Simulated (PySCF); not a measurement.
# Run report: HF, geometry relaxation

HF, computed with RKS PBE0-D4/def2-TZVP, density fitting (PySCF 2.14.0).

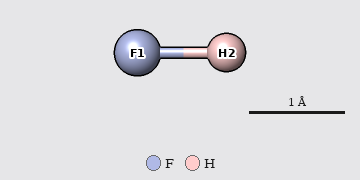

Fig. 1: The structure as given in the input (ball-and-stick view, seen on its broad side; atoms are numbered from 1 in the order of the input).

### Input file
```python
import json, numpy as np
from pyscf import gto, scf, dft, mp, cc
EV, BOHR = 27.211386245988, 0.529177210903
mol = gto.M(atom="""
F 1.998718 -1.643394 -0.668537
H 1.515506 -1.308013 0.062706
""", basis="def2-tzvp", charge=0, spin=0, max_memory=8670, verbose=0)
def mean_field(mol, dm=None):
    mf = dft.RKS(mol, xc="pbe0").density_fit()
    mf.conv_tol = 1e-9; mf.grids.level = 4
    mf.kernel(dm0=dm)
    if not mf.converged: mf = mf.newton().run(mf.mo_coeff, mf.mo_occ)
    assert mf.converged
    return mf
def d4(mol):
    from pyscf.dispersion.dftd4 import DFTD4Dispersion
    real = gto.M(atom=[(mol.atom_pure_symbol(i), mol.atom_coord(i)) for i in range(2)], unit='B', charge=mol.charge, spin=None, basis='def2-svp', verbose=0)
    r = DFTD4Dispersion(real, xc="pbe0", atm=True).get_dispersion(grad=True); return r["energy"], r["gradient"]
def energy_and_gradient(mol, dm=None):
    mf = mean_field(mol, dm); e, g = d4(mol)
    return mf, (mf.e_tot + e) * EV, (mf.nuc_grad_method().kernel()[:2] + g) * EV / BOHR
out = {}
# rational-function steps on a BFGS-updated Hessian; the first Hessian (eV/A^2) comes from GFN2-xTB
H = np.load("h0.npy"); x = mol.atom_coords(unit="A").ravel(); dm = old = None; trust = 0.2; steps = []
for it in range(90):
    mol.set_geom_(x.reshape(-1, 3), unit="A"); mf, e, g = energy_and_gradient(mol, dm); g = g.ravel(); dm = mf.make_rdm1()
    print(f"relax step {it + 1}: E = {e:.6f} eV, largest force component {abs(g).max():.4f} eV/A", flush=True); steps.append([e, x.reshape(-1, 3).tolist(), (-g).reshape(-1, 3).tolist()])
    if abs(g).max() < 0.008: out['converged'] = True; break
    if old is not None:
        s, z = x - old[0], g - old[1]
        if s @ z > 1e-8: H = H + np.outer(z, z) / (s @ z) - np.outer(H @ s, H @ s) / (s @ H @ s)
        trust = max(0.03, trust / 2) if e > old[2] + 1e-4 else min(0.35, trust * 1.3)
    w, V = np.linalg.eigh(H); w = np.maximum(abs(w), 0.08); f = V.T @ g; M = np.diag(np.append(w, 0.0)); M[-1, :-1] = M[:-1, -1] = f
    dx = V @ (-f / (w - np.linalg.eigvalsh(M)[0])); big = np.linalg.norm(dx.reshape(-1, 3), axis=1).max(); dx *= min(1, trust / big)
    old = (x, g, e); x = x + dx
out.update(energy=e, forces=steps[-1][2], positions=steps[-1][1], steps=steps)
out['s2'] = mf.spin_square()[0]; out['nelec'] = mol.nelec
print(f"Total energy {out['energy']:.6f} eV, <S^2> {out['s2']:.4f}")
json.dump(out, open("out.json", "w"), default=float)
```

Run on 4 threads of Arm Neoverse V2, 23 GiB of memory available, shared host.

Run as:
```bash
OMP_NUM_THREADS=4 python run.py
```

### The program's output
```
relax step 1: E = -2731.794010 eV, largest force component 0.8154 eV/A
relax step 2: E = -2731.803420 eV, largest force component 0.1824 eV/A
relax step 3: E = -2731.803860 eV, largest force component 0.0123 eV/A
relax step 4: E = -2731.803862 eV, largest force component 0.0002 eV/A
```

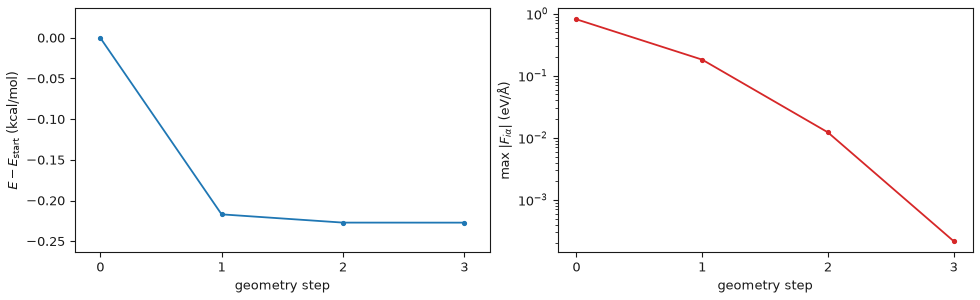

Fig. 2: Progress of the relaxation, step by step (the first geometry is step 0 here and step 1 in the log). After 3 geometry steps the energy has fallen by 0.23 kcal/mol. Largest force component: 0.82 eV/Å at the start, 0.00022 eV/Å at the end. The largest moves after the best rigid fit, 0.009 Å, are those of F1 and H2. By element the largest moves are F 0.009 Å, H 0.009 Å. Distances before and after: F1–H2 0.938 → 0.920 Å. (Atoms are counted from 1 in the order of the input.)

```
Total energy -2731.803862 eV, <S^2> 0.0000
```

### Trajectory as extended XYZ (Å, eV, eV/Å), 4 frames, from step=1 to step=4
```
2
Properties=species:S:1:pos:R:3:forces:R:3 step=1 energy=-2731.79401
F     1.9987   -1.6434   -0.6685   -0.5387   0.3741   0.8153
H     1.5155   -1.3080    0.0627    0.5388  -0.3740  -0.8154
2
Properties=species:S:1:pos:R:3:forces:R:3 step=2 energy=-2731.80342
F     1.9937   -1.6388   -0.6601    0.1206  -0.0834  -0.1824
H     1.5218   -1.3115    0.0538   -0.1205   0.0836   0.1824
2
Properties=species:S:1:pos:R:3:forces:R:3 step=3 energy=-2731.80386
F     1.9953   -1.6386   -0.6618   -0.0080   0.0057   0.0122
H     1.5211   -1.3103    0.0554    0.0081  -0.0056  -0.0123
2
Properties=species:S:1:pos:R:3:forces:R:3 step=4 energy=-2731.80386
F     1.9959   -1.6378   -0.6618    0.0000   0.0002   0.0002
H     1.5218   -1.3097    0.0552    0.0001  -0.0001  -0.0002
```

### Summary

| quantity | value |
| --- | --- |
| outcome | converged |
| total energy | −2731.8039 eV |
| largest force (length of the vector) at the end | under 0.001 eV/Å |
| wall time | 1.6 s (CPU time 3.5 s) |
| peak memory | 0.31 GiB |
